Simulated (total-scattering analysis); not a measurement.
# G(r) of liquid Al₂O₃

Liquid Al₂O₃ at 3250 K, in a periodic box of 70 atoms; ab initio molecular dynamics, DFT, PBE, plane waves, PAW, Nose-Hoover chain, no spin, fixed volume, run in the unnamed code. The density is 2.85 g/cm³, the mean pressure 4.7 GPa. All curves are averages over 1.5 ps. Such a short run of a small cell gives bond lengths well, but not slow rearrangements or the number of rare bonds. It starts from the last frame of a classical run.

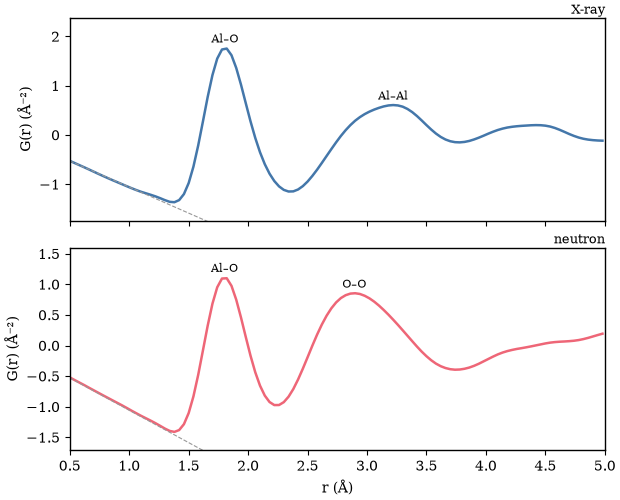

In the X-ray curve the peak at 1.80 Å comes mainly from Al–O pairs and that at 3.22 Å from Al–Al pairs. In the neutron curve the peak at 1.80 Å comes mainly from Al–O pairs and that at 2.89 Å from O–O pairs. X-rays bring out Al–Al (27 % of their weight at Q = 0, 8 % for neutrons), neutrons O–O (51 % against 23 %). The dashed line is −4πρ₀r, with 0.0842 atoms per Å³; G(r) runs along it at small r, where there are no pairs. The curves include the broadening of a measurement up to Q = 20 Å⁻¹ with a Lorch window.

Values given without a source come from calculations.

Run time: 1.6 h on 4 threads of Arm Neoverse V1, shared host (unnamed code, dynamics stopped short of 1361 steps, PBE, Al2O3, 70 atoms, k-mesh 1×1×1, cutoff 420 eV).
